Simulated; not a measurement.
## Geometry relaxation of CH2O2Si

System: CH2O2Si.
Method: RKS PBE-D4/def2-SVPD.

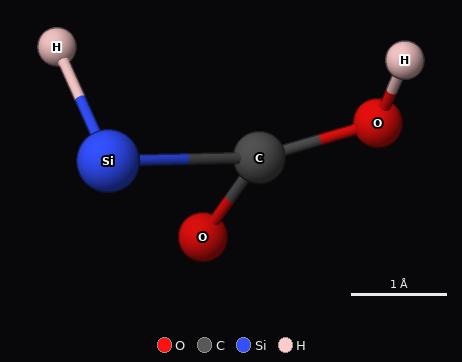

**Figure 1.** The starting structure (ball-and-stick view, seen at a tilt). Bond lengths as drawn: C–O 1.25 to 1.33 Å, C–Si 1.90 Å, H–O 0.98 Å and H–Si 1.55 Å.

## Input file
```yaml
crystal:
  periodic: [false, false, false]
  atoms:
    - { symbol: O, position_ang: [-0.962082, 0.560374, -1.083286] }
    - { symbol: C, position_ang: [-0.229047, -0.184122, -0.262784] }
    - { symbol: Si, position_ang: [1.365772, -0.687017, 0.636883] }
    - { symbol: O, position_ang: [-0.704133, -1.216669, 0.258072] }
    - { symbol: H, position_ang: [-0.425076, 1.320605, -1.380052] }
    - { symbol: H, position_ang: [0.954566, 0.206818, 1.831178] }
basis:
  gaussian: { orbitals: def2-SVPD }
hamiltonian:
  xc: pbe
  dispersion: d4
output:
  forces: true
relax:
  f_tol: 0.003
  max_steps: 120
```

Run on 1 thread of Arm Neoverse N1, 98 GiB of memory available, shared host.

Command:
```bash
dft run input.yaml --threads 1 --pin off --max-ram 2560MiB --backend cpu --events-out ev --progress --plain --runs-dir out
```

## Log
```
The last accepted step is kept in [file] (removed where the run ends without a failure and the disk answers)
Engine: dft, aarch64-unknown-linux-gnu
Functional definition: PBE
  parameter kappa = 0.804
  parameter beta = 0.06672455060314922
  exchange = pbe_x(kappa = kappa, mu = beta*pi^2/3)
  correlation = pbe_c(beta = beta)
895 factors; their error is unknown
mean field evaluation 1: about -13016.8005 eV, gradient 6.2e1 eV
mean field evaluation 2: about -12943.2830 eV, gradient 1.8e2 eV
mean field evaluation 4: about -13023.0769 eV, gradient 2.7e1 eV
mean field evaluation 8: about -13024.3949 eV, gradient 2.2e-1 eV
mean field evaluation 16: about -13024.3483 eV, gradient 4.5e-4 eV
mean field -13024.34831009 eV, -478.6359721755 hartree, gradient 2.3e-5 eV, S^2 0.000000; 0 other end points of the search recorded, 0 dependent functions left out
the calculation of the forces begins
reference -13024.34835347 eV, -478.6359737698 hartree; 19, 19 occupied and 87, 87 virtual orbitals, 895 factors
relax step   1: F+E_penalty+E_count = -13024.46150742 eV  Δ(F+E_penalty+E_count) = +0.000e0 eV  max|allowed force component| = 9.130e-3 eV/Å  Δτ_max = 0.0000 Å  (29 SCF iters, accepted)
these checks for a lower state are left out or cut short: starts, cluster_reference, orbital_swaps, neighbouring_geometries, increment
895 factors; their error is unknown
mean field -13024.34831787 eV, -478.6359724612 hartree, gradient 2.0e-5 eV, S^2 0.000000; 0 other end points of the search recorded, 0 dependent functions left out
the calculation of the forces begins
reference -13024.34836125 eV, -478.6359740555 hartree; 19, 19 occupied and 87, 87 virtual orbitals, 895 factors
relax step   2: F+E_penalty+E_count = -13024.46151549 eV  Δ(F+E_penalty+E_count) = -8.073e-6 eV  max|allowed force component| = 4.713e-3 eV/Å  Δτ_max = 0.0009 Å  (33 SCF iters, accepted)
these checks for a lower state are left out or cut short: starts, cluster_reference, orbital_swaps, neighbouring_geometries, increment
895 factors; their error is unknown
mean field evaluation 32: about -13024.3483 eV, gradient 1.1e-5 eV
mean field -13024.34832130 eV, -478.6359725874 hartree, gradient 1.1e-5 eV, S^2 0.000000; 0 other end points of the search recorded, 0 dependent functions left out
the calculation of the forces begins
reference -13024.34836468 eV, -478.6359741815 hartree; 19, 19 occupied and 87, 87 virtual orbitals, 895 factors
relax step   3: F+E_penalty+E_count = -13024.46151946 eV  Δ(F+E_penalty+E_count) = -3.968e-6 eV  max|allowed force component| = 4.306e-3 eV/Å  Δτ_max = 0.0019 Å  (24 SCF iters, accepted)
these checks for a lower state are left out or cut short: starts, cluster_reference, orbital_swaps, neighbouring_geometries, increment
895 factors; their error is unknown
mean field -13024.34832838 eV, -478.6359728475 hartree, gradient 1.9e-5 eV, S^2 0.000000; 0 other end points of the search recorded, 0 dependent functions left out
the calculation of the forces begins
reference -13024.34837176 eV, -478.6359744417 hartree; 19, 19 occupied and 87, 87 virtual orbitals, 895 factors
relax step   4: F+E_penalty+E_count = -13024.46152144 eV  Δ(F+E_penalty+E_count) = -1.982e-6 eV  max|allowed force component| = 4.193e-3 eV/Å  Δτ_max = 0.0005 Å  (20 SCF iters, accepted)
these checks for a lower state are left out or cut short: starts, cluster_reference, orbital_swaps, neighbouring_geometries, increment
895 factors; their error is unknown
mean field -13024.34834026 eV, -478.6359732842 hartree, gradient 3.7e-5 eV, S^2 0.000000; 0 other end points of the search recorded, 0 dependent functions left out
the calculation of the forces begins
reference -13024.34838364 eV, -478.6359748784 hartree; 19, 19 occupied and 87, 87 virtual orbitals, 895 factors
relax step   5: F+E_penalty+E_count = -13024.46152379 eV  Δ(F+E_penalty+E_count) = -2.354e-6 eV  max|allowed force component| = 4.736e-3 eV/Å  Δτ_max = 0.0007 Å  (20 SCF iters, accepted)
these checks for a lower state are left out or cut short: starts, cluster_reference, orbital_swaps, neighbouring_geometries, increment
895 factors; their error is unknown
mean field -13024.34834448 eV, -478.6359734394 hartree, gradient 2.0e-5 eV, S^2 0.000000; 0 other end points of the search recorded, 0 dependent functions left out
the calculation of the forces begins
reference -13024.34838786 eV, -478.6359750335 hartree; 19, 19 occupied and 87, 87 virtual orbitals, 895 factors
relax step   6: F+E_penalty+E_count = -13024.46151767 eV  Δ(F+E_penalty+E_count) = +6.119e-6 eV  max|allowed force component| = 2.320e-2 eV/Å  Δτ_max = 0.0011 Å  (33 SCF iters, rejected (line search))
these checks for a lower state are left out or cut short: starts, cluster_reference, orbital_swaps, neighbouring_geometries, increment
895 factors; their error is unknown
mean field -13024.34834890 eV, -478.6359736016 hartree, gradient 3.8e-5 eV, S^2 0.000000; 0 other end points of the search recorded, 0 dependent functions left out
the calculation of the forces begins
reference -13024.34839228 eV, -478.6359751958 hartree; 19, 19 occupied and 87, 87 virtual orbitals, 895 factors
relax step   7: F+E_penalty+E_count = -13024.46152505 eV  Δ(F+E_penalty+E_count) = -1.257e-6 eV  max|allowed force component| = 7.269e-4 eV/Å  Δτ_max = 0.0005 Å  (20 SCF iters, accepted)
895 factors; their error is unknown
mean field evaluation 64: about -13024.3483 eV, gradient 2.0e-1 eV
```

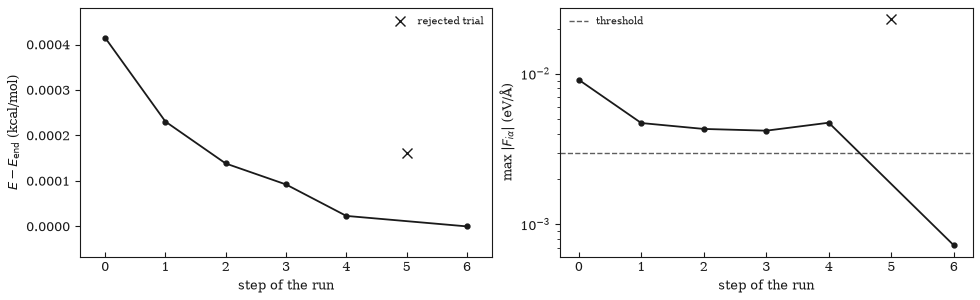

**Figure 2.** Progress of the relaxation, step by step (the first geometry is step 0 here and step 1 in the log). No atom moves by more than 0.005 Å after the best rigid fit. Over 6 geometry steps the energy falls by next to nothing (0.0 kcal/mol). Largest force component: 0.0091 eV/Å at the start, 0.00073 eV/Å at the end. The line search rejected the trial step at point 5 (counted from 0) and went back.

```
mean field -13024.34834890 eV, -478.6359736016 hartree, gradient 3.8e-5 eV, S^2 0.000000; 1 other end points of the search recorded, 0 dependent functions left out
the calculation of the forces begins
reference -13024.34839228 eV, -478.6359751958 hartree; 19, 19 occupied and 87, 87 virtual orbitals, 895 factors
Total energy: -13024.46156843 eV, -478.6401343426 hartree
Atom 0 at    -0.962311     0.560757    -1.082487 Å, force    -0.000214     0.000521    -0.000727 eV/Å
Atom 1 at    -0.227733    -0.184016    -0.263736 Å, force    -0.000092     0.000456     0.000045 eV/Å
Atom 2 at     1.365310    -0.689159     0.637975 Å, force     0.000159    -0.000338     0.000129 eV/Å
Atom 3 at    -0.702965    -1.216184     0.258190 Å, force     0.000320    -0.000010     0.000112 eV/Å
Atom 4 at    -0.426172     1.320938    -1.380171 Å, force    -0.000118    -0.000646     0.000512 eV/Å
Atom 5 at     0.953871     0.207654     1.830240 Å, force    -0.000056     0.000017    -0.000071 eV/Å
Dipole moment:     0.170553     0.546038    -0.271599 e Å
```

## Trajectory as extended XYZ (Å, eV, eV/Å), 7 frames, from step=1 to step=7
```
6
Properties=species:S:1:pos:R:3:forces:R:3 step=1 energy=-13024.46151
O    -0.9621    0.5604   -1.0833    0.0018   0.0087  -0.0014
C    -0.2290   -0.1841   -0.2628    0.0082   0.0031  -0.0057
Si    1.3658   -0.6870    0.6369   -0.0005  -0.0042   0.0011
O    -0.7041   -1.2167    0.2581   -0.0008  -0.0004   0.0016
H    -0.4251    1.3206   -1.3801   -0.0070  -0.0091   0.0041
H     0.9546    0.2068    1.8312   -0.0018   0.0019   0.0004
6
Properties=species:S:1:pos:R:3:forces:R:3 step=2 energy=-13024.46152
O    -0.9621    0.5606   -1.0828   -0.0003   0.0014   0.0000
C    -0.2285   -0.1844   -0.2633    0.0023   0.0047  -0.0006
Si    1.3659   -0.6875    0.6370   -0.0016  -0.0042   0.0019
O    -0.7040   -1.2164    0.2584    0.0017  -0.0011  -0.0013
H    -0.4252    1.3206   -1.3798   -0.0022  -0.0026   0.0007
H     0.9539    0.2071    1.8306    0.0002   0.0018  -0.0007
6
Properties=species:S:1:pos:R:3:forces:R:3 step=3 energy=-13024.46152
O    -0.9620    0.5608   -1.0823   -0.0027  -0.0043   0.0024
C    -0.2282   -0.1848   -0.2634    0.0011   0.0028  -0.0036
Si    1.3657   -0.6885    0.6375   -0.0030  -0.0005   0.0010
O    -0.7039   -1.2168    0.2580    0.0018  -0.0003   0.0012
H    -0.4252    1.3208   -1.3790    0.0018   0.0031  -0.0018
H     0.9535    0.2085    1.8293    0.0010  -0.0008   0.0008
6
Properties=species:S:1:pos:R:3:forces:R:3 step=4 energy=-13024.46152
O    -0.9621    0.5608   -1.0824   -0.0015  -0.0037   0.0016
C    -0.2281   -0.1847   -0.2636    0.0001   0.0042  -0.0017
Si    1.3656   -0.6885    0.6376   -0.0016  -0.0014   0.0006
O    -0.7038   -1.2167    0.2580    0.0016  -0.0009   0.0008
H    -0.4254    1.3208   -1.3793    0.0013   0.0022  -0.0013
H     0.9537    0.2082    1.8297    0.0002  -0.0004  -0.0001
6
Properties=species:S:1:pos:R:3:forces:R:3 step=5 energy=-13024.46152
O    -0.9623    0.5608   -1.0824    0.0005  -0.0017   0.0004
C    -0.2279   -0.1844   -0.2637   -0.0004   0.0047  -0.0009
Si    1.3654   -0.6888    0.6378    0.0000  -0.0015   0.0003
O    -0.7034   -1.2164    0.2581    0.0004  -0.0017   0.0008
H    -0.4258    1.3208   -1.3798   -0.0001   0.0001  -0.0001
H     0.9539    0.2079    1.8302   -0.0004   0.0001  -0.0006
6
Properties=species:S:1:pos:R:3:forces:R:3 step=6 energy=-13024.46152 accepted=F
O    -0.9620    0.5605   -1.0826   -0.0053   0.0054  -0.0043
C    -0.2275   -0.1837   -0.2637   -0.0044  -0.0232   0.0098
Si    1.3652   -0.6896    0.6383   -0.0027   0.0011  -0.0010
O    -0.7030   -1.2163    0.2581    0.0110   0.0189  -0.0069
H    -0.4267    1.3213   -1.3802    0.0015  -0.0016   0.0013
H     0.9540    0.2079    1.8301    0.0000  -0.0006   0.0011
6
Properties=species:S:1:pos:R:3:forces:R:3 step=7 energy=-13024.46153
O    -0.9623    0.5608   -1.0825   -0.0002   0.0005  -0.0007
C    -0.2277   -0.1840   -0.2637   -0.0001   0.0005   0.0000
Si    1.3653   -0.6892    0.6380    0.0002  -0.0003   0.0001
O    -0.7030   -1.2162    0.2582    0.0003   0.0000   0.0001
H    -0.4262    1.3209   -1.3802   -0.0001  -0.0006   0.0005
H     0.9539    0.2077    1.8302   -0.0001   0.0000  -0.0001
```

## Results in brief

```csv
quantity,value
outcome,converged
total energy,−13024.4616 eV
mean-field energy,−13024.3484 eV
largest force (length of the vector) at the end,0.001 eV/Å
wall time,34 s
peak memory,0.17 GiB
```
